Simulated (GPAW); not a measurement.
## Ballistic transport through an Al chain with a Si atom bridging one bond, from relaxation to T(E)

Aim: the conductance of an Al chain with a Si atom bridging one bond after relaxation, and whether geometry, basis or functional moves it most.

Method: GPAW LCAO, PAW setups; relaxation of the junction within the symmetry of its start, lead ends held, in the first sound run; inputs show where later runs differ, in GPAW 26.7.0.

### 1. Starting point

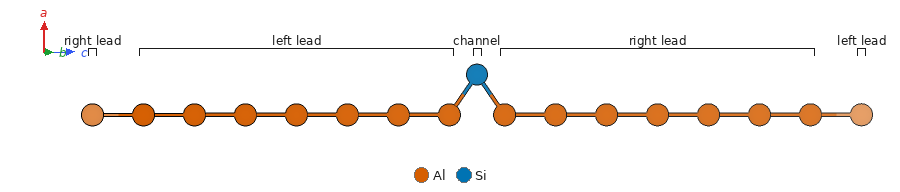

Start, viewed from the side, with the c axis across the page; aluminium orange, silicon blue. Some periodic images of atoms are drawn too.

The cell holds 15 atoms: 14 Al and 1 Si. Its edges and angles: a = 9.000 Å, b = 9.000 Å, c = 33.800 Å, α = 90.0°, β = 90.0°, γ = 90.0°. Regions: left lead, 7 atoms (7 Al); channel, 1 atom (1 Si); right lead, 7 atoms (7 Al). Vacuum lies along a and b. The structure is stacked along c, and the current runs across the ab planes.

### 2. Relaxation

Transmission follows bond lengths closely, so the atoms between the held lead ends are relaxed first, within whatever symmetry the start has.

Input file run.py:

```python
import json
from ase import Atoms
from ase.constraints import FixAtoms
from ase.optimize import BFGS
from gpaw import GPAW, FermiDirac

device = Atoms(
    ['Al', 'Al', 'Al', 'Al', 'Al', 'Al', 'Al', 'Si', 'Al', 'Al', 'Al', 'Al', 'Al', 'Al', 'Al'],
    positions=[
        [4.50000, 4.50000, 1.20000],
        [4.50000, 4.50000, 3.60000],
        [4.50000, 4.50000, 6.00000],
        [4.50000, 4.50000, 8.40000],
        [4.50000, 4.50000, 10.80000],
        [4.50000, 4.50000, 13.20000],
        [4.50000, 4.50000, 15.60000],
        [6.36564, 4.50000, 16.90000],
        [4.50000, 4.50000, 18.20000],
        [4.50000, 4.50000, 20.60000],
        [4.50000, 4.50000, 23.00000],
        [4.50000, 4.50000, 25.40000],
        [4.50000, 4.50000, 27.80000],
        [4.50000, 4.50000, 30.20000],
        [4.50000, 4.50000, 32.60000]],
    cell=[[9.0, 0.0, 0.0], [0.0, 9.0, 0.0], [0.0, 0.0, 33.8]],
    pbc=True)

device.set_constraint(FixAtoms([0, 1, 2, 3, 4, 5, 9, 10, 11, 12, 13, 14]))
device.calc = GPAW(mode='lcao', basis='dzp', xc='PBE', h=0.18,
                   kpts={'size': (1, 1, 3), 'gamma': True},
                   symmetry={'tolerance': 1e-3, 'extra_ids': [1, 1, 1, 1, 1, 1, 0, 0, 0, 1, 1, 1, 1, 1, 1]},
                   occupations=FermiDirac(0.1), maxiter=250,
                   mixer=dict(beta=0.1, nmaxold=8, weight=100.0),
                   convergence=dict(density=0.0001), txt='relax.txt')
path = []
opt = BFGS(device, maxstep=0.15)
opt.attach(lambda: path.append((device.get_potential_energy(), device.positions.tolist(), device.get_forces().tolist())))
relaxed = bool(opt.run(fmax=0.05, steps=50))
json.dump(dict(relaxed=relaxed, path=path, positions=device.positions.tolist(), moments=device.get_magnetic_moments().tolist(),
               forces=device.get_forces(apply_constraint=False).tolist()), open('result.json', 'w'))
```

Run with:

```console
OMP_NUM_THREADS=1 OPENBLAS_NUM_THREADS=1 python run.py
```

What it wrote:

```text
Step          Energy          fmax
BFGS:    0      -28.876307        1.413882
BFGS:    1      -28.906703        1.083765
BFGS:    2      -28.959741        0.398506
BFGS:    3      -28.969667        0.382570
BFGS:    4      -28.976610        0.277367
BFGS:    5      -28.979891        0.191945
BFGS:    6      -28.981859        0.175185
BFGS:    7      -28.983880        0.197071
BFGS:    8      -28.987381        0.275253
BFGS:    9      -28.998365        0.542210
BFGS:   10      -29.020431        0.848344
BFGS:   11      -29.055421        1.176127
BFGS:   12      -29.094843        1.427248
BFGS:   13      -29.139453        1.579827
BFGS:   14      -29.191624        1.602190
BFGS:   15      -29.257265        1.419104
BFGS:   16      -29.339263        1.056529
BFGS:   17      -29.411036        0.348905
BFGS:   18      -29.420182        0.058367
BFGS:   19      -29.421083        0.038139
```

Wall time 15 min (1 thread of Arm Neoverse V2, shared host); peak memory 1.6 GiB.

Step by step:

| step | energy less that of the first step (eV) | largest force (eV/Å) |
| --- | --- | --- |
| 1 | 0.0000 | 1.4139 |
| 2 | -0.0300 | 1.0838 |
| 3 | -0.0813 | 0.3985 |
| 4 | -0.0901 | 0.3826 |
| 5 | -0.0956 | 0.2774 |
| 6 | -0.0980 | 0.1919 |
| 7 | -0.0997 | 0.1752 |
| 8 | -0.1018 | 0.1971 |
| 9 | -0.1057 | 0.2753 |
| 10 | -0.1177 | 0.5422 |
| 11 | -0.1418 | 0.8483 |
| 12 | -0.1796 | 1.1761 |
| 13 | -0.2217 | 1.4272 |
| 14 | -0.2690 | 1.5798 |
| 15 | -0.3238 | 1.6022 |
| 16 | -0.3921 | 1.4191 |
| 17 | -0.4764 | 1.0565 |
| 18 | -0.5496 | 0.3489 |
| 19 | -0.5589 | 0.0584 |
| 20 | -0.5599 | 0.0381 |

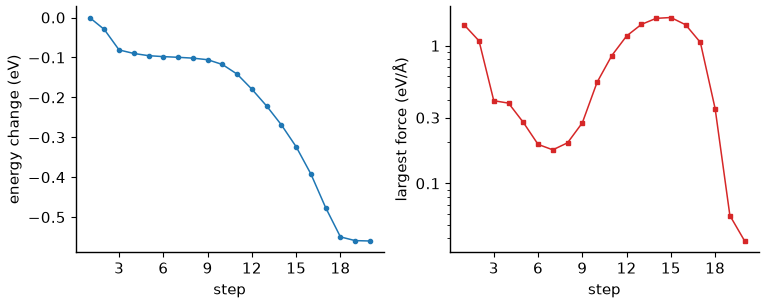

Energy and largest force along the relaxation.

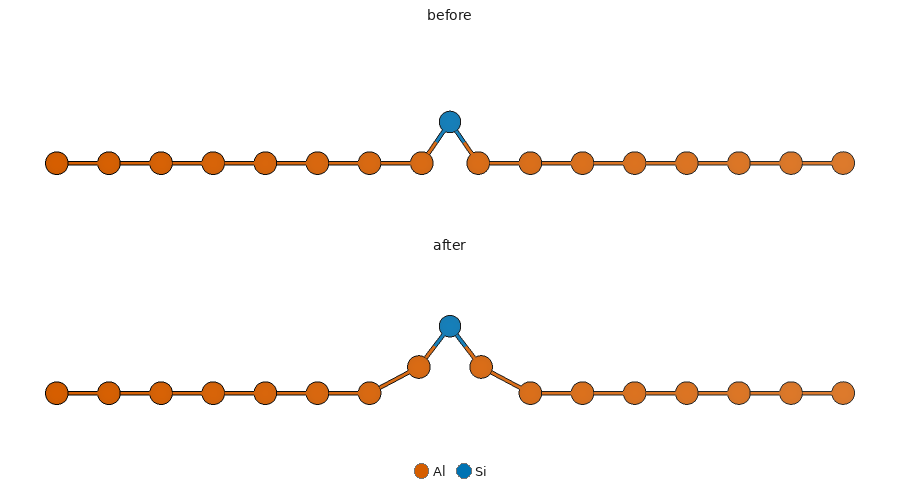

The structure before and after the relaxation, drawn at the same scale.

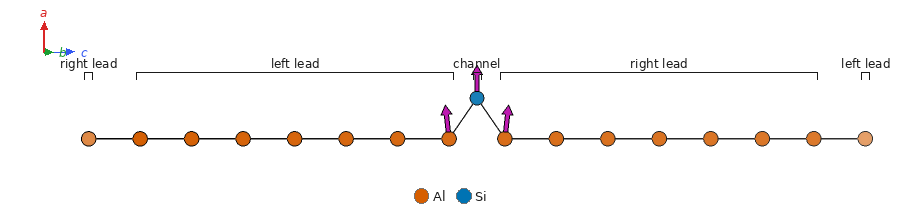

Displacements in the relaxation, exaggerated; the longest in the cell stands for 1.19 Å. Some periodic images of atoms are drawn too.

The atoms that moved most (Å):

| atom | dx | dy | dz | length |
| --- | --- | --- | --- | --- |
| Al7 | 1.184 | 0.000 | -0.134 | 1.191 |
| Al9 | 1.184 | 0.000 | 0.134 | 1.191 |
| Si8 | 1.165 | 0.000 | 0.000 | 1.165 |

The relaxation lowered the energy of the cell by 0.560 eV (energies extrapolated to zero smearing; the optimiser's log prints free energies). The largest force left on a free atom is 0.038 eV/Å.

### 3. Double-zeta polarised basis

The script solves lead and junction separately, takes H and S in the orbital basis, and joins semi-infinite leads through their self-energies; the dzp basis is the working standard.

This step: GPAW LCAO, PAW setups; Landauer transmission from Green's functions with principal layers (ASE), zero bias (GPAW 26.7.0).

Input file run.py:

```python
import json
import numpy as np
from ase import Atoms
from ase.transport.calculators import TransportCalculator
from gpaw import GPAW, FermiDirac
from gpaw.lcao.tools import get_lcao_hamiltonian
from scipy.linalg import eigh

# The junction with lead layers at both ends, along the third cell vector
device = Atoms(
    ['Al', 'Al', 'Al', 'Al', 'Al', 'Al', 'Al', 'Si', 'Al', 'Al', 'Al', 'Al', 'Al', 'Al', 'Al'],
    positions=[
        [4.50000, 4.50000, 1.20000],
        [4.50000, 4.50000, 3.60000],
        [4.50000, 4.50000, 6.00000],
        [4.50000, 4.50000, 8.40000],
        [4.50000, 4.50000, 10.80000],
        [4.50000, 4.50000, 13.20000],
        [5.68374, 4.50000, 15.46557],
        [7.53090, 4.50000, 16.90000],
        [5.68374, 4.50000, 18.33443],
        [4.50000, 4.50000, 20.60000],
        [4.50000, 4.50000, 23.00000],
        [4.50000, 4.50000, 25.40000],
        [4.50000, 4.50000, 27.80000],
        [4.50000, 4.50000, 30.20000],
        [4.50000, 4.50000, 32.60000]],
    cell=[[9.0, 0.0, 0.0], [0.0, 9.0, 0.0], [0.0, 0.0, 33.8]],
    pbc=True)

# One principal layer of the lead: the first 4 atoms of the device
lead = Atoms(
    ['Al', 'Al', 'Al', 'Al'],
    positions=[
        [4.50000, 4.50000, 1.20000],
        [4.50000, 4.50000, 3.60000],
        [4.50000, 4.50000, 6.00000],
        [4.50000, 4.50000, 8.40000]],
    cell=[[9.0, 0.0, 0.0], [0.0, 9.0, 0.0], [0.0, 0.0, 9.6]],
    pbc=True)

settings = dict(mode='lcao', basis='dzp', xc='PBE', h=0.2,
                occupations=FermiDirac(0.1), maxiter=250,
                mixer=dict(beta=0.1, nmaxold=8, weight=100.0),
                convergence=dict(density=0.0001))
energies = np.arange(-2, 2 + 1e-9, 0.025)
eta = 0.0001
n1, n2 = 1, 1
# k and -k transmit alike, so half of the mesh across the current serves
mesh = [(i, j) for i in range(n1) for j in range(n2) if (i, j) <= (-i % n1, -j % n2)]
weights = np.array([1 if (i, j) == (-i % n1, -j % n2) else 2 for i, j in mesh]) / (n1 * n2)

# [... helper functions left out ...]
fermi_lead = ground_state(lead, (1, 1, 12), 'lead.txt')
fermi_device = ground_state(device, (1, 1, 3), 'device.txt')
# [... loop over the mesh left out, but for ...]
        # Shift the lead onto the potential of the device's first layer
        shift = ((H[:, 0, 0] - H0[:, 0, 0]) / S0[0, 0]).real.mean()
# [...]
kT = 8.617333e-5 * 300
bias = [0.1, 0.2, 0.5, 1.0, 1.5, 2.0]
# [... integrals and printing left out ...]
```

What it wrote:

```text
basis functions: device 195, principal layer 52
Fermi level: lead -3.1259 eV, device -3.0611 eV; lead shifted by 0.0039 eV
largest coupling past the next layer 1.42e-15 eV, largest misfit of the first layer 0.026 eV
  E-E_F (eV)   T (one spin)  channels
    -2.000    2.3461e-01    1.0000
    -1.975    2.4323e-01    1.0000
    -1.950    2.5234e-01    1.0000
    -1.925    2.6199e-01    1.0000
    -1.900    2.7224e-01    1.0000
    -1.875    2.8317e-01    1.0000
    -1.850    2.9488e-01    1.0000
    -1.825    3.0745e-01    1.0000
    -1.800    3.2100e-01    1.0000
    -1.775    3.3567e-01    1.0000
    -1.750    3.5160e-01    1.0000
    -1.725    3.6897e-01    1.0000
    -1.700    3.8799e-01    1.0000
    -1.675    4.0891e-01    1.0000
    -1.650    4.3202e-01    1.0000
    -1.625    4.5764e-01    1.0000
[...]
1.825    1.2620e+00    3.0000
     1.850    1.2627e+00    3.0000
     1.875    1.2627e+00    3.0000
     1.900    1.2622e+00    3.0000
     1.925    1.2610e+00    3.0000
     1.950    1.2592e+00    3.0000
     1.975    1.2568e+00    3.0000
     2.000    1.2539e+00    3.0000
conductance at 300 K: 1.0534 G0 a cell; thermopower -1.638 uV/K
current from the zero-bias T(E) at 0.1 V: 8.1344 uA
current from the zero-bias T(E) at 0.2 V: 16.102 uA
current from the zero-bias T(E) at 0.5 V: 37.284 uA
current from the zero-bias T(E) at 1.0 V: 59.826 uA
current from the zero-bias T(E) at 1.5 V: 81.146 uA
current from the zero-bias T(E) at 2.0 V: 94.07 uA
```

The job ended after 58 s (1 thread; peak memory 1.1 GiB).

This step gave:

- conductance: 1.053 G₀
- thermopower: -1.638 μV/K
- largest coupling past the next principal layer: 1.42e-15 eV
- largest misfit of the first principal layer: 0.02609 eV
- shift that aligns the lead: 0.003904 eV
- basis functions of the junction: 195
- basis functions of a principal layer: 52
- transmission at the Fermi level (one spin): 1.063
- open channels of the lead at the Fermi level (one spin): 2

One spin. Table of transmission, zone mean by energy, zero at the Fermi level:

| energy (eV) | transmission, zone mean |
| --- | --- |
| -2.000 | 0.235 |
| -1.800 | 0.321 |
| -1.600 | 0.486 |
| -1.400 | 0.886 |
| -1.350 | 0.996 |
| -1.200 | 1.3e-6 |
| -1.000 | 1.5e-10 |
| -0.800 | 1.3e-11 |
| -0.600 | 8.2e-12 |
| -0.400 | 1.4e-7 |
| -0.200 | 0.770 |
| 0.000 | 1.06 |
| 0.200 | 1.00 |
| 0.400 | 0.969 |
| 0.600 | 1.07 |
| 0.750 | 1.23 |
| 0.800 | 1.03 |
| 1.000 | 0.745 |
| 1.200 | 1.00 |
| 1.400 | 1.14 |
| 1.600 | 1.23 |
| 1.800 | 1.26 |
| 2.000 | 1.25 |

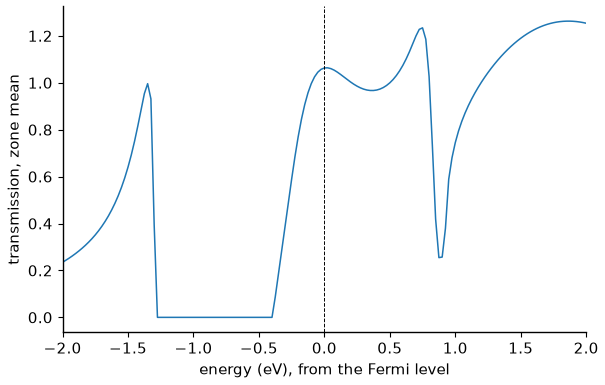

Transmission, zone mean, plotted against energy.

Crossings of the lead's bands, unfolded to its shortest repeat. Open channels, zone mean against energy, zero at the Fermi level:

| energy (eV) | open channels, zone mean |
| --- | --- |
| -2.0000 | 1 |
| -1.7500 | 1 |
| -1.5000 | 1 |
| -1.2500 | 0 |
| -1.0000 | 0 |
| -0.7500 | 0 |
| -0.5000 | 0 |
| -0.2500 | 2 |
| 0.0000 | 2 |
| 0.2500 | 2 |
| 0.5000 | 2 |
| 0.7500 | 2 |
| 1.0000 | 3 |
| 1.2500 | 3 |
| 1.5000 | 3 |
| 1.7500 | 3 |
| 2.0000 | 3 |

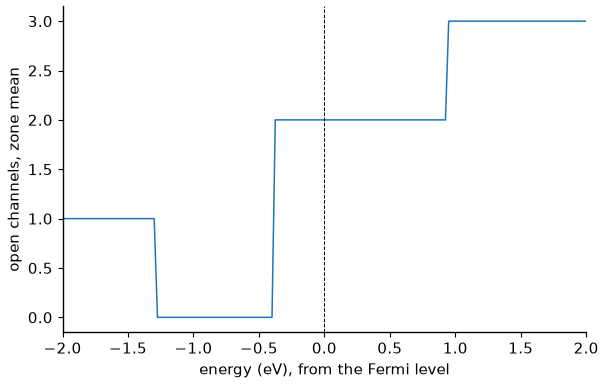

Open channels, zone mean, plotted against energy.

Not self-consistent under bias; the bias window is split evenly. Table of current through one cell, from the zero-bias transmission by bias:

| bias (V) | current through one cell, from the zero-bias transmission (μA) |
| --- | --- |
| 0.100 | 8.13 |
| 0.200 | 16.1 |
| 0.500 | 37.3 |
| 1.000 | 59.8 |
| 1.500 | 81.1 |
| 2.000 | 94.1 |

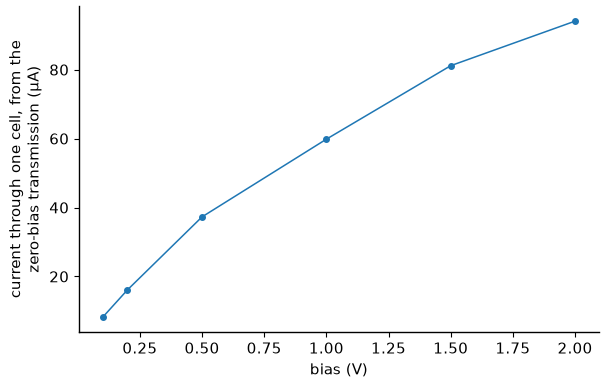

Current through one cell, from the zero-bias transmission against bias.

The transmission of the three most open eigenchannels by energy, zero at the Fermi level:

| energy (eV) | channel 1 | channel 2 | channel 3 |
| --- | --- | --- | --- |
| -2.0000 | 0.235 | 8.9e-12 | 0 |
| -1.7500 | 0.352 | 8.6e-12 | 0 |
| -1.5000 | 0.640 | 8.2e-12 | 0 |
| -1.2500 | 4.5e-7 | 7.9e-12 | 0 |
| -1.0000 | 1.4e-10 | 7.6e-12 | 0 |
| -0.7500 | 7.0e-12 | 3.6e-12 | 0 |
| -0.5000 | 4.9e-12 | 4.6e-12 | 1.7e-12 |
| -0.2500 | 0.422 | 0.168 | 6.9e-12 |
| 0.0000 | 0.721 | 0.343 | 6.5e-12 |
| 0.2500 | 0.684 | 0.302 | 6.3e-12 |
| 0.5000 | 0.746 | 0.253 | 5.8e-12 |
| 0.7500 | 0.996 | 0.239 | 4.4e-10 |
| 1.0000 | 0.328 | 0.241 | 0.175 |
| 1.2500 | 0.679 | 0.247 | 0.118 |
| 1.5000 | 0.855 | 0.248 | 0.0869 |
| 1.7500 | 0.952 | 0.236 | 0.0687 |
| 2.0000 | 0.992 | 0.205 | 0.0576 |

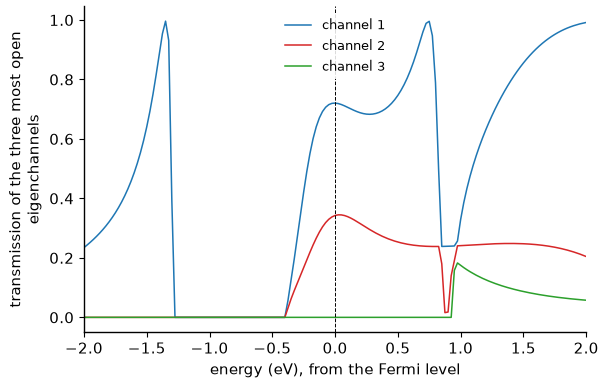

Transmission of the three most open eigenchannels, plotted against energy.

Couplings past the next layer reach 1.4e-15 eV, small enough to drop; the matrix elements of the cell's first layer differ from the bulk lead's by up to 0.026 eV. That layer keeps its own values in the calculation, and only beyond it is the lead taken as perfect. The Fermi levels of lead and junction count from different zeros of potential, one for each periodic cell; with both set to zero, the small remaining shift is what aligns them. By hand: G = 1.053 × 77.48 μS = 81.6 μS, a resistance of 12.3 kΩ; at 0.1 V a linear junction would pass 8.16 μA, and the integral over the bias window gives 8.13 μA. Mott's formula, S = -(π²/3)(k_B²T/e) d ln T/dE, has the prefactor 7.33 μV/K·eV at 300 K; T = 1.057 at -0.025 eV and 1.064 at 0.025 eV give a slope of 0.121 per eV and S = -0.884 μV/K, beside -1.64 μV/K from the thermal integral, which interpolates the same grid.

(Continued in part 2 of 3.)

[Logs are printed without paths, hosts, clocks, repeated set-up lines and the standing remarks that a program may print on its own settings, such as how far it seeks lower states.]

[Hosts, paths, dates, database ids (printed as entryN), source tags and the programs' standing remarks are cut or masked in the printed files.]
